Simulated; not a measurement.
## CH$_{7}$O$_{2}$Si: geometry relaxation

The run: geometry relaxation of CH$_{7}$O$_{2}$Si, multiplicity 2. Method and program: UKS LDA/def2-SVP.

The input holds or restrains some coordinates. It belongs to a series of runs on one base structure; here: pulled along the bonds that form and break, towards end B. Figures and captions count atoms from 1; the log counts them from 0 in places.

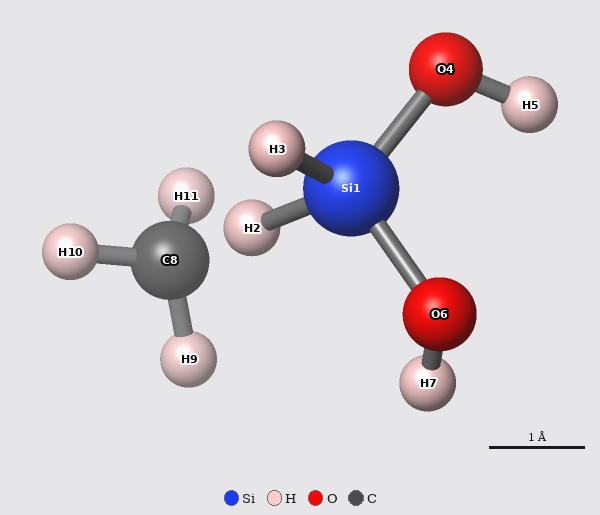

*The input geometry (ball-and-stick view, seen at a tilt; atoms are numbered from 1 in the order of the input).*

Bond lengths as drawn: C–H 1.11 Å, H–O 1.01 Å, H–Si 1.46 to 1.71 Å and O–Si 1.68 Å.

**Results in brief**

```json
{"quantity": "outcome", "value": "converged under the restraints of the input"}
{"quantity": "total energy", "value": "−13044.4564 eV"}
{"quantity": "mean-field energy", "value": "−13044.4564 eV"}
{"quantity": "⟨S²⟩", "value": "0.751"}
{"quantity": "largest force (length of the vector) at the end, held atoms and coordinates included", "value": "0.156 eV/Å"}
{"quantity": "hardware", "value": "4 threads of Arm Neoverse V2, 24 GiB of memory available, shared host"}
{"quantity": "wall time", "value": "5.4 s (CPU time 19 s)"}
{"quantity": "peak memory", "value": "0.14 GiB"}
```

**The input**
```yaml
crystal:
  periodic: [false, false, false]
  atoms:
    - { symbol: Si, position_ang: [0.0, 0.0, 0.0] }
    - { symbol: H, position_ang: [0.0, 0.0, 1.71] }
    - { symbol: H, position_ang: [1.3768, 0.0, -0.4862] }
    - { symbol: O, position_ang: [-0.7913, 1.3709, -0.5594] }
    - { symbol: H, position_ang: [-1.7491, 1.1401, -0.7818] }
    - { symbol: O, position_ang: [-0.7913, -1.3709, -0.5594] }
    - { symbol: H, position_ang: [-1.2459, -1.8365, 0.2129] }
    - { symbol: C, position_ang: [0.0, 0.0, 3.12] }
    - { symbol: H, position_ang: [-0.5653, -0.8805, 3.4905] }
    - { symbol: H, position_ang: [1.0452, -0.0494, 3.4905] }
    - { symbol: H, position_ang: [-0.4798, 0.9298, 3.4905] }
magnetization:
  spin_polarized: true
  initial_magnetization: 1
basis:
  gaussian: { orbitals: def2-SVP }
hamiltonian:
  xc: lda
relax:
  f_tol: 0.15
  max_steps: 25
  restrain:
    - { distance: [1, 7], at: 1.11, k: 30.0 }
    - { distance: [0, 1], at: 2.66, k: 30.0 }
```

Command:
```bash
dft run input.yaml --threads 4 --pin off --max-ram 5120MiB --backend cpu --events-out ev --progress --plain --runs-dir out
```

**The program's output**
```
The last accepted step is kept in [file] (removed where the run ends without a failure and the disk answers)
Engine: dft, aarch64-unknown-linux-gnu
Functional definition: SPW92
  exchange = slater_x
  correlation = pw_c
1046 factors; their error is unknown
mean field evaluation 1: about -13029.0811 eV, gradient 6.0e1 eV
mean field evaluation 2: about -12982.3520 eV, gradient 1.2e2 eV
mean field evaluation 4: about -13043.1838 eV, gradient 1.0e1 eV
mean field evaluation 8: about -13043.7069 eV, gradient 2.4e-1 eV
mean field evaluation 16: about -13043.6554 eV, gradient 2.1e-4 eV
mean field -13043.65543382 eV, -479.3454958856 hartree, gradient 6.2e-5 eV, S^2 0.751458; 0 other end points of the search recorded, 0 dependent functions left out
the calculation of the forces begins
reference -13043.65546859 eV, -479.3454971635 hartree; 22, 21 occupied and 73, 74 virtual orbitals, 1046 factors
relax step   1: F+E_penalty+E_count = -13043.65543382 eV  Δ(F+E_penalty+E_count) = +0.000e0 eV  max|allowed force component| = 1.810e0 eV/Å  E_restraint = 14.88750000 eV  max|allowed force component, restraints' pulls added| = 3.931e1 eV/Å  Δτ_max = 0.0000 Å  (28 SCF iters, accepted)
  distance H 1 - C 7 = 1.4100 Å
  distance Si 0 - H 1 = 1.7100 Å
these checks for a lower state are left out or cut short: starts, cluster_reference, orbital_swaps, neighbouring_geometries, increment
1046 factors; their error is unknown
mean field -13043.96711880 eV, -479.3569500976 hartree, gradient 1.6e-5 eV, S^2 0.750862; 0 other end points of the search recorded, 0 dependent functions left out
the calculation of the forces begins
reference -13043.96715333 eV, -479.3569513663 hartree; 22, 21 occupied and 73, 74 virtual orbitals, 1046 factors
relax step   2: F+E_penalty+E_count = -13043.96711880 eV  Δ(F+E_penalty+E_count) = -3.117e-1 eV  max|allowed force component| = 1.676e0 eV/Å  E_restraint = 5.75142841 eV  max|allowed force component, restraints' pulls added| = 2.282e1 eV/Å  Δτ_max = 0.1948 Å  (37 SCF iters, accepted)
  distance H 1 - C 7 = 1.2118 Å
  distance Si 0 - H 1 = 2.0492 Å
these checks for a lower state are left out or cut short: starts, cluster_reference, orbital_swaps, neighbouring_geometries, increment
1046 factors; their error is unknown
mean field evaluation 32: about -13043.7416 eV, gradient 2.2e-4 eV
mean field -13043.74163808 eV, -479.3486638339 hartree, gradient 1.2e-5 eV, S^2 0.750704; 0 other end points of the search recorded, 0 dependent functions left out
the calculation of the forces begins
reference -13043.74167215 eV, -479.3486650857 hartree; 22, 21 occupied and 73, 74 virtual orbitals, 1046 factors
relax step   3: F+E_penalty+E_count = -13043.74163808 eV  Δ(F+E_penalty+E_count) = +2.255e-1 eV  max|allowed force component| = 2.814e0 eV/Å  E_restraint = 1.13748991 eV  max|allowed force component, restraints' pulls added| = 5.205e0 eV/Å  Δτ_max = 0.1949 Å  (36 SCF iters, accepted)
  distance H 1 - C 7 = 1.0438 Å
  distance Si 0 - H 1 = 2.3927 Å
these checks for a lower state are left out or cut short: starts, cluster_reference, orbital_swaps, neighbouring_geometries, increment
1046 factors; their error is unknown
mean field -13044.07698030 eV, -479.3609874332 hartree, gradient 2.4e-5 eV, S^2 0.750704; 0 other end points of the search recorded, 0 dependent functions left out
the calculation of the forces begins
reference -13044.07701541 eV, -479.3609887232 hartree; 22, 21 occupied and 73, 74 virtual orbitals, 1046 factors
relax step   4: F+E_penalty+E_count = -13044.07698030 eV  Δ(F+E_penalty+E_count) = -3.353e-1 eV  max|allowed force component| = 2.361e0 eV/Å  E_restraint = 0.08420309 eV  max|allowed force component, restraints' pulls added| = 1.006e0 eV/Å  Δτ_max = 0.1955 Å  (29 SCF iters, accepted)
  distance H 1 - C 7 = 1.0967 Å
  distance Si 0 - H 1 = 2.5863 Å
these checks for a lower state are left out or cut short: starts, cluster_reference, orbital_swaps, neighbouring_geometries, increment
1046 factors; their error is unknown
mean field -13044.38129365 eV, -479.3721707424 hartree, gradient 2.5e-5 eV, S^2 0.750796; 0 other end points of the search recorded, 0 dependent functions left out
the calculation of the forces begins
reference -13044.38132962 eV, -479.3721720644 hartree; 22, 21 occupied and 73, 74 virtual orbitals, 1046 factors
relax step   5: F+E_penalty+E_count = -13044.38129365 eV  Δ(F+E_penalty+E_count) = -3.043e-1 eV  max|allowed force component| = 5.328e-1 eV/Å  E_restraint = 0.01105213 eV  max|allowed force component, restraints' pulls added| = 5.328e-1 eV/Å  Δτ_max = 0.1952 Å  (30 SCF iters, accepted)
  distance H 1 - C 7 = 1.1034 Å
  distance Si 0 - H 1 = 2.6337 Å
these checks for a lower state are left out or cut short: starts, cluster_reference, orbital_swaps, neighbouring_geometries, increment
1046 factors; their error is unknown
mean field -13044.42952892 eV, -479.3739433560 hartree, gradient 1.3e-5 eV, S^2 0.750809; 0 other end points of the search recorded, 0 dependent functions left out
the calculation of the forces begins
reference -13044.42956490 eV, -479.3739446781 hartree; 22, 21 occupied and 73, 74 virtual orbitals, 1046 factors
relax step   6: F+E_penalty+E_count = -13044.42952892 eV  Δ(F+E_penalty+E_count) = -4.824e-2 eV  max|allowed force component| = 4.533e-1 eV/Å  E_restraint = 0.00040380 eV  max|allowed force component, restraints' pulls added| = 4.533e-1 eV/Å  Δτ_max = 0.1135 Å  (29 SCF iters, accepted)
  distance H 1 - C 7 = 1.1150 Å
  distance Si 0 - H 1 = 2.6614 Å
these checks for a lower state are left out or cut short: starts, cluster_reference, orbital_swaps, neighbouring_geometries, increment
1046 factors; their error is unknown
mean field -13044.43627499 eV, -479.3741912693 hartree, gradient 1.8e-5 eV, S^2 0.750789; 0 other end points of the search recorded, 0 dependent functions left out
the calculation of the forces begins
reference -13044.43631078 eV, -479.3741925848 hartree; 22, 21 occupied and 73, 74 virtual orbitals, 1046 factors
relax step   7: F+E_penalty+E_count = -13044.43627499 eV  Δ(F+E_penalty+E_count) = -6.746e-3 eV  max|allowed force component| = 6.172e-1 eV/Å  E_restraint = 0.00024094 eV  max|allowed force component, restraints' pulls added| = 6.160e-1 eV/Å  Δτ_max = 0.1585 Å  (30 SCF iters, accepted)
  distance H 1 - C 7 = 1.1137 Å
  distance Si 0 - H 1 = 2.6616 Å
these checks for a lower state are left out or cut short: starts, cluster_reference, orbital_swaps, neighbouring_geometries, increment
1046 factors; their error is unknown
mean field evaluation 64: about -13044.5080 eV, gradient 8.4e-2 eV
mean field -13044.45638767 eV, -479.3749303969 hartree, gradient 1.2e-5 eV, S^2 0.750800; 0 other end points of the search recorded, 0 dependent functions left out
the calculation of the forces begins
reference -13044.45642352 eV, -479.3749317143 hartree; 22, 21 occupied and 73, 74 virtual orbitals, 1046 factors
relax step   8: F+E_penalty+E_count = -13044.45638767 eV  Δ(F+E_penalty+E_count) = -2.011e-2 eV  max|allowed force component| = 1.524e-1 eV/Å  E_restraint = 0.00021846 eV  max|allowed force component, restraints' pulls added| = 1.407e-1 eV/Å  Δτ_max = 0.0799 Å  (29 SCF iters, accepted)
  distance H 1 - C 7 = 1.1137 Å
  distance Si 0 - H 1 = 2.6593 Å
```

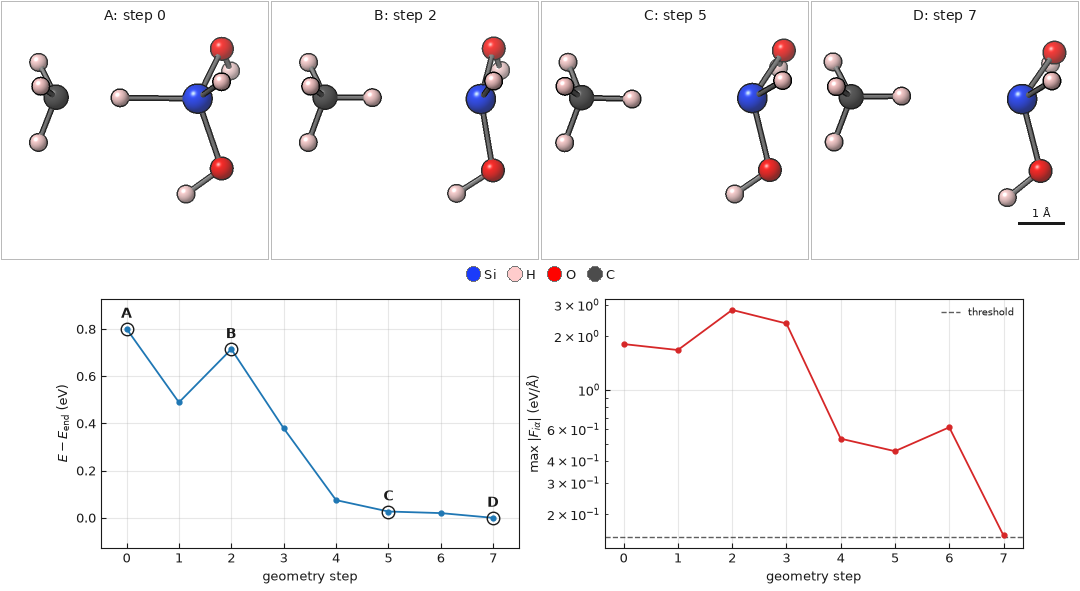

*Frames of the restrained relaxation (ball-and-stick view, seen at a tilt) above the curves, on which the letters mark them (the first geometry is step 0 here and step 1 in the log).*

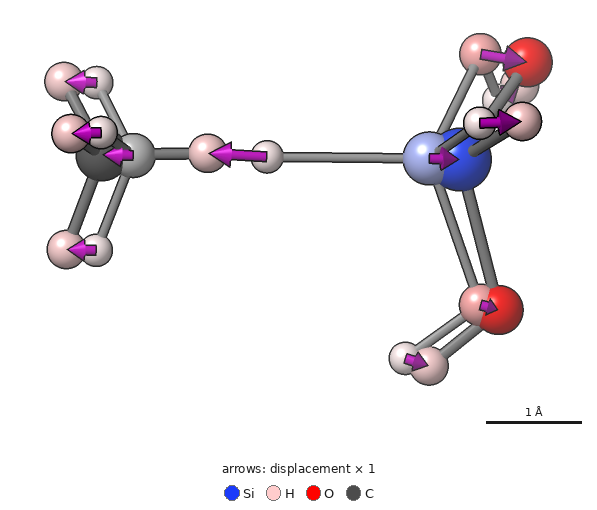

*Start (faint) and end (solid) with the displacements as pink arrows, at true length (ball-and-stick view, seen at a tilt). The two geometries are laid on each other by the best rigid fit.*

Over 7 geometry steps the energy falls by 0.801 eV. The largest force component goes from 1.8 to 0.15 eV/Å. H2 moves most after the best rigid fit: 0.63 Å. By element the largest moves are H 0.63 Å, O 0.50 Å, C 0.33 Å, Si 0.33 Å. Among the contacts that change: Si1–H2 1.710 → 2.659 Å, H2–C8 1.410 → 1.114 Å, Si1–H3 1.460 → 1.510 Å, O6–H7 1.010 → 0.972 Å. Among the angles that change: Si1–O4–H5 109.5° → 116.5°, H3–Si1–O4 109.5° → 102.6°, Si1–O6–H7 109.5° → 116.3°. (Atoms are counted from 1 in the order of the input.)

```
1046 factors; their error is unknown
mean field -13044.45638767 eV, -479.3749303969 hartree, gradient 1.2e-5 eV, S^2 0.750800; 1 other end points of the search recorded, 0 dependent functions left out
the calculation of the forces begins
reference -13044.45642352 eV, -479.3749317143 hartree; 22, 21 occupied and 73, 74 virtual orbitals, 1046 factors
Total energy: -13044.45642352 eV, -479.3749317143 hartree
Atom 0 at    -0.054373     0.009044    -0.321551 Å, force    -0.086840    -0.049038    -0.094475 eV/Å
Atom 1 at     0.023348     0.024714     2.336518 Å, force     0.011785    -0.020382    -0.069754 eV/Å
Atom 2 at     1.325765     0.041458    -0.934164 Å, force     0.059599     0.011743     0.010018 eV/Å
Atom 3 at    -0.808893     1.295047    -1.057222 Å, force    -0.131099     0.049705    -0.025926 eV/Å
Atom 4 at    -1.785152     1.317028    -1.004317 Å, force     0.140658    -0.003412     0.013746 eV/Å
Atom 5 at    -0.800649    -1.420756    -0.756554 Å, force     0.024805     0.043543     0.003242 eV/Å
Atom 6 at    -1.226144    -1.920539    -0.039355 Å, force    -0.012293    -0.046403     0.037358 eV/Å
Atom 7 at     0.029736    -0.005732     3.449826 Å, force    -0.010738     0.033710     0.152436 eV/Å
Atom 8 at    -0.543467    -0.884441     3.805745 Å, force    -0.002950    -0.001410    -0.012064 eV/Å
Atom 9 at     1.074620    -0.074849     3.811144 Å, force    -0.002842     0.001680    -0.016209 eV/Å
Atom 10 at    -0.435490     0.922526     3.837529 Å, force     0.009915    -0.019737     0.001630 eV/Å
Dipole moment:    -0.395629    -0.155359     0.262074 e Å
```

**Trajectory as extended XYZ (Å, eV, eV/Å), 8 frames, from step=1 to step=8**
```
11
Properties=species:S:1:pos:R:3:forces:R:3 step=1 energy=-13043.65543
Si    0.0000    0.0000    0.0000   -1.0234   0.2093  -0.3272
H     0.0000    0.0000    1.7100   -0.0010  -0.0820   1.8099
H     1.3768    0.0000   -0.4862    0.8012   0.1338  -0.4647
O    -0.7913    1.3709   -0.5594   -1.0992  -0.7136  -0.3663
H    -1.7491    1.1401   -0.7818    1.3340   0.4088   0.2882
O    -0.7913   -1.3709   -0.5594   -0.6308  -0.5330   1.3318
H    -1.2459   -1.8365    0.2129    0.6248   0.5804  -1.2589
C     0.0000    0.0000    3.1200    0.0028   0.0198  -0.2552
H    -0.5653   -0.8805    3.4905   -0.0379  -0.0693  -0.2278
H     1.0452   -0.0494    3.4905    0.0601  -0.0107  -0.2606
H    -0.4798    0.9298    3.4905   -0.0305   0.0565  -0.2693
11
Properties=species:S:1:pos:R:3:forces:R:3 step=2 energy=-13043.96712
Si    0.0017   -0.0008   -0.1444   -0.9768  -0.1112   1.6758
H     0.0003   -0.0009    1.9048    0.0435  -0.0379   1.4458
H     1.3931    0.0014   -0.4989    1.2117   0.1140  -0.9590
O    -0.8042    1.3793   -0.5727   -0.7269  -0.1428  -0.8108
H    -1.7456    1.1437   -0.7813    0.5682   0.3607   0.0981
O    -0.8046   -1.3881   -0.5684   -0.5674  -0.6334   0.2395
H    -1.2412   -1.8309    0.2092    0.4674   0.4597  -0.8129
C     0.0000    0.0001    3.1167   -0.0144   0.0066  -0.5755
H    -0.5656   -0.8810    3.4878    0.0135   0.0113  -0.0752
H     1.0456   -0.0495    3.4875   -0.0282  -0.0061  -0.1091
H    -0.4801    0.9302    3.4874    0.0095  -0.0209  -0.1167
11
Properties=species:S:1:pos:R:3:forces:R:3 step=3 energy=-13043.74164
Si   -0.0052   -0.0057   -0.2930   -0.2203  -0.3447   2.8138
H     0.0014   -0.0008    2.0997    0.0524  -0.0223  -2.8111
H     1.4200    0.0031   -0.5304    0.9101   0.0885  -1.1216
O    -0.8158    1.3854   -0.6011   -0.3750   0.3242  -1.0590
H    -1.7480    1.1524   -0.7831   -0.1434   0.3040  -0.0463
O    -0.8189   -1.4069   -0.5868   -0.4794  -0.6493  -0.6726
H    -1.2340   -1.8234    0.1997    0.2811   0.3091  -0.3335
C    -0.0003    0.0000    3.1435   -0.0150  -0.0010   2.7601
H    -0.5655   -0.8812    3.4939   -0.0470  -0.0794   0.1783
H     1.0457   -0.0496    3.4927    0.0789  -0.0090   0.1500
H    -0.4801    0.9304    3.4925   -0.0425   0.0799   0.1419
11
Properties=species:S:1:pos:R:3:forces:R:3 step=4 energy=-13044.07698
Si   -0.0127   -0.0109   -0.3771    0.2964  -0.0252   2.3612
H     0.0124   -0.0035    2.2091    0.0190  -0.0109  -0.8068
H     1.4340    0.0025   -0.7255    0.1140   0.0578  -0.8214
O    -0.8134    1.3800   -0.7607   -0.5205  -0.0773  -0.8604
H    -1.7752    1.1739   -0.8183    0.2455   0.3239  -0.0120
O    -0.8302   -1.4154   -0.6700   -0.2944  -0.3905  -0.6817
H    -1.2241   -1.8212    0.1268    0.1401   0.1360  -0.1413
C     0.0029   -0.0009    3.3057   -0.0226  -0.0180   0.0055
H    -0.5696   -0.8911    3.6143   -0.0342  -0.0546   0.3246
H     1.0586   -0.0505    3.6152    0.0870  -0.0036   0.3326
H    -0.4834    0.9407    3.6079   -0.0303   0.0625   0.2997
11
Properties=species:S:1:pos:R:3:forces:R:3 step=5 energy=-13044.38129
Si   -0.0272   -0.0007   -0.3276    0.4529   0.3686   0.3035
H     0.0319   -0.0105    2.3054   -0.0119   0.0004  -0.5227
H     1.3814    0.0138   -0.9131   -0.2473   0.0338  -0.0696
O    -0.8001    1.3552   -0.9344   -0.5312  -0.5328  -0.0252
H    -1.7762    1.2004   -0.8739    0.4777   0.3125  -0.1103
O    -0.8113   -1.4090   -0.7360   -0.1919  -0.1385  -0.0349
H    -1.2329   -1.8397    0.0326    0.0330  -0.0322  -0.1437
C     0.0106   -0.0033    3.4086    0.0248  -0.0196  -0.1522
H    -0.5649   -0.8930    3.7245    0.0178   0.0310   0.2499
H     1.0663   -0.0512    3.7330   -0.0410   0.0054   0.2692
H    -0.4784    0.9416    3.7085    0.0169  -0.0287   0.2359
11
Properties=species:S:1:pos:R:3:forces:R:3 step=6 energy=-13044.42953
Si   -0.0482    0.0287   -0.3266    0.2055   0.2222  -0.2205
H     0.0903   -0.0596    2.3297   -0.0335   0.0266  -0.0759
H     1.3358    0.0438   -0.9495   -0.0488   0.0127   0.0498
O    -0.8075    1.3400   -1.0467   -0.3374  -0.4533   0.2057
H    -1.7821    1.2254   -0.9624    0.2662   0.2458  -0.1234
O    -0.8104   -1.3999   -0.7403   -0.0823   0.0423   0.1330
H    -1.2378   -1.8351    0.0212    0.0012  -0.0730  -0.0965
C     0.0267   -0.0195    3.4422    0.1207  -0.0622  -0.1396
H    -0.5587   -0.8914    3.7938    0.0075   0.0356   0.0929
H     1.0607   -0.0574    3.8422   -0.1055   0.0170   0.0807
H    -0.4696    0.9286    3.7240    0.0064  -0.0137   0.0937
11
Properties=species:S:1:pos:R:3:forces:R:3 step=7 energy=-13044.43628
Si   -0.0242    0.0169   -0.3374   -0.6172  -0.0499  -0.0279
H     0.0408   -0.0187    2.3232    0.0234  -0.0062  -0.0791
H     1.3612    0.0435   -0.9443   -0.0725   0.0312  -0.1093
O    -0.8447    1.2682   -1.0746    0.6032   0.0148  -0.0570
H    -1.8007    1.3828   -0.9617   -0.1659  -0.1291   0.1109
O    -0.7919   -1.4227   -0.7182    0.1632   0.0589   0.0321
H    -1.2240   -1.9222   -0.0023    0.0854   0.0743  -0.0056
C     0.0249   -0.0146    3.4367   -0.0077  -0.0152   0.1065
H    -0.5538   -0.8846    3.8049   -0.0011   0.0060   0.0054
H     1.0625   -0.0690    3.8203   -0.0015   0.0018  -0.0089
H    -0.4507    0.9238    3.7810   -0.0092   0.0135   0.0330
11
Properties=species:S:1:pos:R:3:forces:R:3 step=8 energy=-13044.45639
Si   -0.0544    0.0090   -0.3216   -0.0868  -0.0490  -0.0945
H     0.0233    0.0247    2.3365    0.0118  -0.0204  -0.0698
H     1.3258    0.0415   -0.9342    0.0596   0.0117   0.0100
O    -0.8089    1.2950   -1.0572   -0.1311   0.0497  -0.0259
H    -1.7852    1.3170   -1.0043    0.1407  -0.0034   0.0137
O    -0.8006   -1.4208   -0.7566    0.0248   0.0435   0.0032
H    -1.2261   -1.9205   -0.0394   -0.0123  -0.0464   0.0374
C     0.0297   -0.0057    3.4498   -0.0107   0.0337   0.1524
H    -0.5435   -0.8844    3.8057   -0.0029  -0.0014  -0.0121
H     1.0746   -0.0748    3.8111   -0.0028   0.0017  -0.0162
H    -0.4355    0.9225    3.8375    0.0099  -0.0197   0.0016
```
